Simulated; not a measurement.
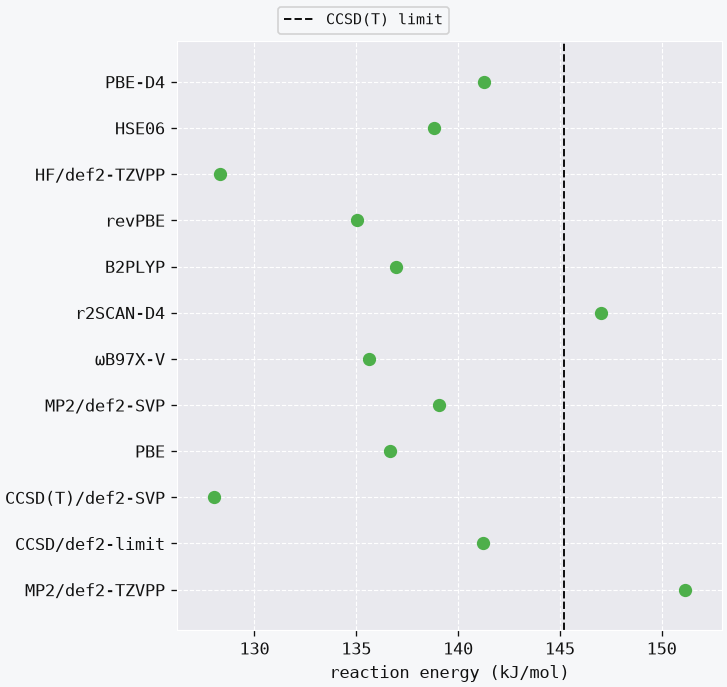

Electronic reaction energy of CH₃AlFI (F[CH2][AlH][I]) + H₂ ([H][H]) → CH₄AlF (F[CH2][AlH2]) + HI (I) (SMILES in brackets) at several levels (functionals in def2-TZVPP unless a basis is named), isolated molecules at PBE0-D4 triple-zeta geometries, minima by their frequencies, no zero-point or thermal terms. The line is frozen-core CCSD(T) at the basis limit (MP2 extrapolated from triple and quadruple zeta, plus CCSD(T) less MP2 in a smaller set). B2PLYP holds a correlation term that converges slowly with the basis, so part of the distance to the limit is basis error. No dispersion term is added to HSE06, revPBE, B2PLYP and PBE. The distance of MP2/def2-SVP, CCSD(T)/def2-SVP and MP2/def2-TZVPP to the limit includes basis error. Core potentials past Kr. The limit lies 7.8 kJ/mol from CCSD(T)/def2-TZVPP, so the line itself is uncertain by a part of that.

**What range do the values span, the line included?**

From 128.0 kJ/mol (CCSD(T)/def2-SVP) to 151.1 kJ/mol (MP2/def2-TZVPP).

**Give the values.**

```tsv
level	kJ/mol	less CCSD(T) limit
PBE-D4	141.3	−3.9
HSE06	138.8	−6.4
HF/def2-TZVPP	128.3	−16.9
revPBE	135.1	−10.1
B2PLYP	136.9	−8.3
r2SCAN-D4	147.0	1.8
ωB97X-V	135.6	−9.6
MP2/def2-SVP	139.1	−6.1
PBE	136.7	−8.5
CCSD(T)/def2-SVP	128.0	−17.2
CCSD/def2-limit	141.2	−4.0
MP2/def2-TZVPP	151.1	5.9
CCSD(T) limit	145.2	0.0
```

Known limits of this run: outer-core shells are correlated without core-valence functions, which makes the correlated values less sure; spin-orbit coupling is left out, and with I it can shift these values; one conformer of each flexible molecule.
